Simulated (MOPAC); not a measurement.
## Frequency calculation of C3H5ClSi (part 1 of 3)

System: C3H5ClSi.
Method: AM1, closed shell (MOPAC 23.2.5).

The geometry was optimised with AM1.

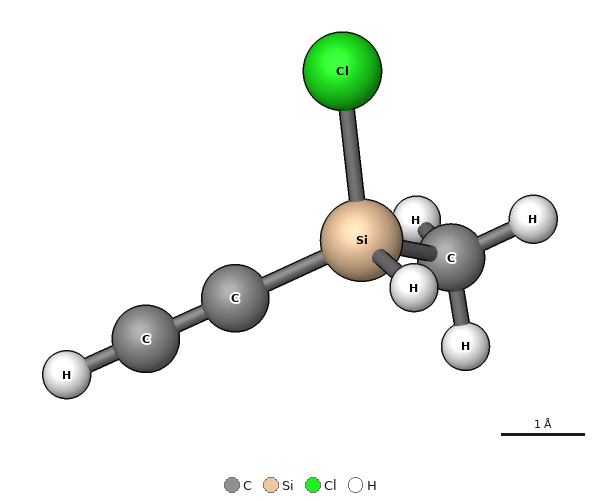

**Figure 1.** The structure as given in the input (ball-and-stick view, seen at a tilt).

Summary

- outcome: converged
- heat of formation: −19.54 kcal/mol
- basis functions: 25
- zero-point energy: 0.066789 hartree
- wavenumbers, lowest and highest: 86 and 3426 cm⁻¹
- hardware: 1 thread of Arm Neoverse N1, 98 GiB of memory available, shared host
- peak memory: 0.099 GiB

Remarks

MOPAC's energies along a path are heats of formation.

Input (c3h5clsi.mop)
```
AM1 FORCE THERMO THREADS=1 AUX(PRECISION=6)
C3H5ClSi

C 0.039058 1 1.011659 1 2.357203 1
C -0.035461 1 0.793660 1 1.177082 1
Si -0.147466 1 0.498368 1 -0.496453 1
C 0.299542 1 -1.185976 1 -0.958263 1
Cl -2.113754 1 0.890132 1 -1.136555 1
H 0.104244 1 1.205152 1 3.400762 1
H 0.715384 1 1.438501 1 -1.211592 1
H 0.222570 1 -1.350105 1 -2.059185 1
H -0.353161 1 -1.947098 1 -0.469377 1
H 1.350740 1 -1.421970 1 -0.665219 1
```

Command:
```bash
mopac c3h5clsi.mop
```

Output
```
MOPAC v23.2.5
AM1 CALCULATION RESULTS

 *  AM1        - The AM1 Hamiltonian to be used
 *  FORCE      - FORCE CALCULATION SPECIFIED
 *  THREADS=1  - MULTI-THREADING NOT USED
 *  AUX        - OUTPUT AUXILIARY INFORMATION
 *  THERMO     - THERMODYNAMIC QUANTITIES TO BE CALCULATED
AM1 FORCE THERMO THREADS=1 AUX(PRECISION=6)
 C3H5ClSi

   ATOM   CHEMICAL          X               Y               Z
  NUMBER   SYMBOL      (ANGSTROMS)     (ANGSTROMS)     (ANGSTROMS)

     1       C          0.03905800  *   1.01165900  *   2.35720300  *
     2       C         -0.03546100  *   0.79366000  *   1.17708200  *
     3      Si         -0.14746600  *   0.49836800  *  -0.49645300  *
     4       C          0.29954200  *  -1.18597600  *  -0.95826300  *
     5      Cl         -2.11375400  *   0.89013200  *  -1.13655500  *
     6       H          0.10424400  *   1.20515200  *   3.40076200  *
     7       H          0.71538400  *   1.43850100  *  -1.21159200  *
     8       H          0.22257000  *  -1.35010500  *  -2.05918500  *
     9       H         -0.35316100  *  -1.94709800  *  -0.46937700  *
    10       H          1.35074000  *  -1.42197000  *  -0.66521900  *

          CARTESIAN COORDINATES

    NO.       ATOM           X           Y           Z

     1         C          0.0391      1.0117      2.3572
     2         C         -0.0355      0.7937      1.1771
     3        Si         -0.1475      0.4984     -0.4965
     4         C          0.2995     -1.1860     -0.9583
     5        Cl         -2.1138      0.8901     -1.1366
     6         H          0.1042      1.2052      3.4008
     7         H          0.7154      1.4385     -1.2116
     8         H          0.2226     -1.3501     -2.0592
     9         H         -0.3532     -1.9471     -0.4694
    10         H          1.3507     -1.4220     -0.6652

           Empirical Formula: C3 H5 Si Cl  =    10 atoms

      MOLECULAR POINT GROUP   :   C1

      RHF CALCULATION, NO. OF DOUBLY OCCUPIED LEVELS = 14

          HEAT OF FORMATION =     -19.536850 KCALS/MOLE

          CARTESIAN COORDINATE DERIVATIVES

   NUMBER  ATOM         X            Y            Z

     1       C      0.001957    -0.002071    -0.000199
     2       C     -0.002626     0.005534    -0.012572
     3      Si     -0.003499     0.000782     0.000671
     4       C     -0.002489     0.003884     0.019565
     5      Cl     -0.001236    -0.011511     0.005311
     6       H     -0.002030    -0.001291     0.006302
     7       H      0.005777    -0.004661    -0.004243
     8       H      0.004088     0.001139    -0.003476
     9       H      0.004051     0.006103    -0.000473
    10       H     -0.003996     0.002091    -0.010885

 DIPOLE           X         Y         Z       TOTAL
 POINT-CHG.    -0.719    -1.155     1.507     2.030
 HYBRID        -0.868    -0.611    -0.142     1.071
 SUM           -1.587    -1.766     1.365     2.739

          GRADIENT NORM =   0.03354

          MOLECULAR WEIGHT =  104.61

          ROTATIONAL CONSTANTS IN CM(-1)

          A =    0.13630127   B =    0.07685716   C =    0.05350523

           PRINCIPAL MOMENTS OF INERTIA IN UNITS OF 10**(-40)*GRAM-CM**2

          A =      205.3741   B =      364.2179   C =      523.1778

          ORIENTATION OF MOLECULE IN FORCE CALCULATION

    NO.       ATOM         X         Y         Z

     1          C      -2.6827   -0.2055    0.5394
     2          C      -1.4803   -0.2055    0.5394
     3         Si       0.2227   -0.1904    0.5394
     4          C       0.9536   -1.8223    0.3101
     5         Cl       0.9018    1.0900   -0.9867
     6          H      -3.7460   -0.2045    0.5391
     7          H       0.7007    0.3782    1.7996
     8          H       2.0687   -1.7841    0.3195
     9          H       0.6523   -2.2899   -0.6568
    10          H       0.6437   -2.5238    1.1216

    FIRST DERIVATIVES WILL BE USED IN THE CALCULATION OF SECOND DERIVATIVES

          ESTIMATED TIME TO COMPLETE CALCULATION =        0.47 SECONDS

    FOR POINT-GROUP C1   THERE ARE   1 UNIQUE SYMMETRY FUNCTIONS.

 STEP:   1 TIME =     0.00 SECS, INTEGRAL =      0.00 TIME LEFT: 172800.00
 STEP:   2 TIME =     0.01 SECS, INTEGRAL =      0.01 TIME LEFT: 172799.99
 STEP:   3 TIME =     0.00 SECS, INTEGRAL =      0.01 TIME LEFT: 172799.99
 STEP:   4 TIME =     0.01 SECS, INTEGRAL =      0.02 TIME LEFT: 172799.98
 STEP:   5 TIME =     0.01 SECS, INTEGRAL =      0.02 TIME LEFT: 172799.98
 STEP:   6 TIME =     0.00 SECS, INTEGRAL =      0.02 TIME LEFT: 172799.98
 STEP:   7 TIME =     0.01 SECS, INTEGRAL =      0.03 TIME LEFT: 172799.97
 STEP:   8 TIME =     0.00 SECS, INTEGRAL =      0.03 TIME LEFT: 172799.97
 STEP:   9 TIME =     0.01 SECS, INTEGRAL =      0.04 TIME LEFT: 172799.96
 STEP:  10 TIME =     0.01 SECS, INTEGRAL =      0.05 TIME LEFT: 172799.95
 STEP:  11 TIME =     0.00 SECS, INTEGRAL =      0.05 TIME LEFT: 172799.95
 STEP:  12 TIME =     0.01 SECS, INTEGRAL =      0.05 TIME LEFT: 172799.95
 STEP:  13 TIME =     0.00 SECS, INTEGRAL =      0.05 TIME LEFT: 172799.95
 STEP:  14 TIME =     0.01 SECS, INTEGRAL =      0.06 TIME LEFT: 172799.94
 STEP:  15 TIME =     0.00 SECS, INTEGRAL =      0.06 TIME LEFT: 172799.94
 STEP:  16 TIME =     0.01 SECS, INTEGRAL =      0.07 TIME LEFT: 172799.93
 STEP:  17 TIME =     0.01 SECS, INTEGRAL =      0.08 TIME LEFT: 172799.92
 STEP:  18 TIME =     0.00 SECS, INTEGRAL =      0.08 TIME LEFT: 172799.92
 STEP:  19 TIME =     0.01 SECS, INTEGRAL =      0.09 TIME LEFT: 172799.91
 STEP:  20 TIME =     0.00 SECS, INTEGRAL =      0.09 TIME LEFT: 172799.91
 STEP:  21 TIME =     0.01 SECS, INTEGRAL =      0.09 TIME LEFT: 172799.91
 STEP:  22 TIME =     0.00 SECS, INTEGRAL =      0.09 TIME LEFT: 172799.91
 STEP:  23 TIME =     0.01 SECS, INTEGRAL =      0.10 TIME LEFT: 172799.90
 STEP:  24 TIME =     0.00 SECS, INTEGRAL =      0.10 TIME LEFT: 172799.90
 STEP:  25 TIME =     0.01 SECS, INTEGRAL =      0.11 TIME LEFT: 172799.89
 STEP:  26 TIME =     0.00 SECS, INTEGRAL =      0.11 TIME LEFT: 172799.89
 STEP:  27 TIME =     0.01 SECS, INTEGRAL =      0.12 TIME LEFT: 172799.88
 STEP:  28 TIME =     0.00 SECS, INTEGRAL =      0.12 TIME LEFT: 172799.88
 STEP:  29 TIME =     0.01 SECS, INTEGRAL =      0.12 TIME LEFT: 172799.88
 STEP:  30 TIME =     0.00 SECS, INTEGRAL =      0.12 TIME LEFT: 172799.88

(To convert to Hartree/Bohr^2, multiply by (10^(-21) x N x a0^2)/(4.184 x 627.51) =  0.0642)

           FORCE MATRIX IN MILLIDYNES/ANGSTROM

                  C  1       C  2      Si  3       C  4      Cl  5       H  6
 ------------------------------------------------------------------------------
     C    1  23.784667
     C    2  17.530263  21.546217
    Si    3   0.263856   3.352167   7.284433
     C    4   0.024755   0.315059   1.594935  11.655634
    Cl    5   0.013337   0.298072   1.128477   0.253023   1.644692
     H    6   6.017142   0.437510   0.111109   0.018567   0.016201   6.360664
     H    7   0.016521   0.263372   2.602373   0.221263   0.207168   0.013999
     H    8   0.004779   0.049694   0.460258   4.630477   0.013644   0.003263
     H    9   0.002642   0.025877   0.461467   4.640815   0.013824   0.001916
     H   10   0.002807   0.026531   0.462500   4.602695   0.039980   0.002278

                  H  7       H  8       H  9       H 10
 ------------------------------------------------------
     H    7   2.873631
     H    8   0.016938   5.413597
     H    9   0.038649   0.582172   5.418978
     H   10   0.016847   0.580992   0.579885   5.390432

          HEAT OF FORMATION =     -19.536850 KCALS/MOLE

          ZERO POINT ENERGY      41.910 KCAL/MOL

           NORMAL COORDINATE ANALYSIS (Total motion = 1 Angstrom)

   Root No.       1         2         3         4         5         6         7         8

                 1 A       2 A       3 A       4 A       5 A       6 A       7 A       8 A

                  86.1     116.7     160.5     186.0     361.0     399.4     433.5     630.6

           1    0.0019   -0.0281   -0.0413    0.0101   -0.0503   -0.0143    0.0085    0.0943
           2   -0.0007   -0.1213    0.0445    0.0128    0.0155   -0.0369    0.0308   -0.0036
           3    0.0129    0.0813    0.0554    0.0349   -0.0444   -0.0272   -0.0347   -0.0005
           4    0.0019   -0.0279   -0.0409    0.0100   -0.0477   -0.0135    0.0080    0.0807
           5    0.0003   -0.0025   -0.0163   -0.0182   -0.0803    0.1370   -0.1246    0.0071
           6    0.0044    0.0039   -0.0212   -0.0383    0.1699    0.0851    0.1268    0.0032
           7    0.0020   -0.0275   -0.0401    0.0101   -0.0396   -0.0090    0.0043   -0.0473
           8    0.0014    0.0441   -0.0200   -0.0298   -0.0618   -0.0164    0.0449   -0.0636
           9   -0.0021   -0.0256   -0.0276   -0.0567    0.0630   -0.0432   -0.0796   -0.0058
          10    0.0002   -0.0754    0.0840   -0.0177    0.0098    0.0315   -0.0200   -0.0714
          11    0.0000    0.0184    0.0335   -0.0627   -0.0365   -0.0205    0.0384    0.1209
          12    0.0022   -0.0085   -0.0053    0.0882    0.0127    0.0049   -0.0020    0.0156
          13   -0.0029    0.0757    0.0247   -0.0064    0.0582   -0.0032   -0.0013    0.0015
          14   -0.0010    0.0048   -0.0117    0.0522    0.0827   -0.0055   -0.0261    0.0022
          15   -0.0058   -0.0088    0.0090    0.0034   -0.0901    0.0150    0.0381   -0.0043
          16    0.0019   -0.0282   -0.0414    0.0102   -0.0510   -0.0146    0.0088    0.0962
          17   -0.0016   -0.2219    0.0948    0.0390    0.0977   -0.1788    0.1583   -0.0090
          18    0.0202    0.1471    0.1191    0.0965   -0.2229   -0.1167   -0.1653   -0.0035
          19    0.0029   -0.0336   -0.0938   -0.0092    0.0829    0.1427    0.0697   -0.0063
          20    0.0038    0.0429   -0.0083   -0.0152    0.0080   -0.0925    0.0904   -0.1271
          21   -0.0034   -0.0221   -0.0093   -0.0518   -0.0192   -0.0593   -0.1167    0.0122
          22   -0.0011   -0.0744    0.0812   -0.0173    0.0088    0.0303   -0.0197   -0.0651
          23   -0.0461   -0.0193    0.1387   -0.0967    0.0068    0.0646   -0.0097    0.2135
          24    0.3151   -0.0223    0.0111    0.1204    0.0104    0.0473    0.0246    0.0419
          25    0.2481   -0.1032    0.1437   -0.0037    0.0265    0.1048   -0.0174    0.0136
          26    0.1271    0.0154   -0.0009   -0.1571   -0.0237   -0.0948   -0.0157    0.0458
          27   -0.1366    0.0016   -0.0068    0.1307    0.0016    0.0216    0.0238    0.0209
          28   -0.2531   -0.0908    0.1393   -0.0648    0.0390    0.0557   -0.0739   -0.0082
          29   -0.0844    0.0408    0.0101    0.0332   -0.0699    0.0049    0.1063    0.0916
          30   -0.1674    0.0049   -0.0050    0.1553   -0.0046    0.0355    0.0389    0.0234

   Root No.       9        10        11        12        13        14        15        16

                 9 A      10 A      11 A      12 A      13 A      14 A      15 A      16 A

                 681.6     706.1     728.7     844.4     865.2     889.7     895.1    1374.7

           1    0.0229   -0.0753    0.0198    0.0092    0.0086    0.0004    0.0006   -0.0008
           2   -0.0025   -0.0025    0.0028   -0.0003    0.0004   -0.0830   -0.0906   -0.0001
           3   -0.0006    0.0018    0.0029    0.0008   -0.0013   -0.0910    0.0826   -0.0000
           4    0.0191   -0.0615    0.0159    0.0068    0.0062    0.0004    0.0003   -0.0001
           5    0.0213    0.0006   -0.0219    0.0082    0.0026    0.0370    0.0405    0.0005
           6    0.0051   -0.0256   -0.0355   -0.0064    0.0006    0.0407   -0.0371   -0.0000
           7   -0.0164    0.0655   -0.0366   -0.0216   -0.0236   -0.0003   -0.0012    0.0023
           8   -0.0188   -0.0476    0.0244   -0.0087    0.0002    0.0005    0.0008   -0.0043
           9   -0.0038    0.0018    0.0150    0.0164   -0.0125    0.0005   -0.0005   -0.0004
          10    0.0032   -0.0281   -0.0042    0.0405    0.0430    0.0007    0.0019    0.0208
          11   -0.0158    0.0904   -0.0375    0.0178    0.0129   -0.0005    0.0000   -0.0576
          12    0.0110    0.0154   -0.0044   -0.0464    0.0443   -0.0007    0.0006   -0.0033
          13   -0.0005    0.0002    0.0011    0.0009    0.0006    0.0000   -0.0001   -0.0000
          14    0.0017   -0.0005   -0.0005   -0.0011    0.0002    0.0000   -0.0001    0.0001
          15    0.0082    0.0051    0.0038    0.0008   -0.0003   -0.0001    0.0001   -0.0000
          16    0.0235   -0.0774    0.0198    0.0093    0.0086    0.0007    0.0012   -0.0010
          17   -0.0232    0.0020    0.0243   -0.0128   -0.0075    0.5380    0.5855   -0.0002
          18   -0.0060    0.0296    0.0415    0.0071    0.0061    0.5899   -0.5336    0.0000
          19   -0.0900    0.3215    0.4490    0.0461    0.1149   -0.0112    0.0069   -0.0025
          20    0.4857    0.1032    0.0003    0.0932   -0.1454    0.0032   -0.0025    0.0033
          21   -0.2009   -0.1680   -0.1649   -0.0576    0.0047    0.0043   -0.0024   -0.0024
          22    0.0033   -0.0200   -0.0076    0.0379    0.0410    0.0007    0.0018   -0.0061
          23   -0.0177    0.0169    0.1199   -0.2440   -0.2465   -0.0030   -0.0095    0.2947
          24   -0.0530   -0.0023    0.0234    0.0284   -0.0847    0.0002   -0.0019    0.0010
          25   -0.0514   -0.0527    0.0745   -0.0032   -0.1882    0.0009   -0.0045   -0.1242
          26    0.1052    0.1000   -0.0709   -0.1369    0.2715   -0.0027    0.0051    0.2650
          27   -0.0376    0.0095   -0.0057    0.0481   -0.0241    0.0004   -0.0002   -0.0951
          28    0.0493   -0.0379    0.0675   -0.1932   -0.0263   -0.0016   -0.0021   -0.1670
          29   -0.1219    0.0659   -0.0609    0.2761   -0.0746    0.0025    0.0004    0.2340
          30   -0.0698   -0.0001   -0.0047    0.1090   -0.0626    0.0012   -0.0006    0.1496

   Root No.      17        18        19        20        21        22        23        24

                17 A      18 A      19 A      20 A      21 A      22 A      23 A      24 A

                1382.6    1387.5    2221.4    2253.4    3057.5    3062.5    3166.2    3426.4
```

Run time: the MOPAC run behind this (10 atoms in its input) took 0.16 s of wall time on one thread of Arm Neoverse N1. The machine was shared, so the time is rough.
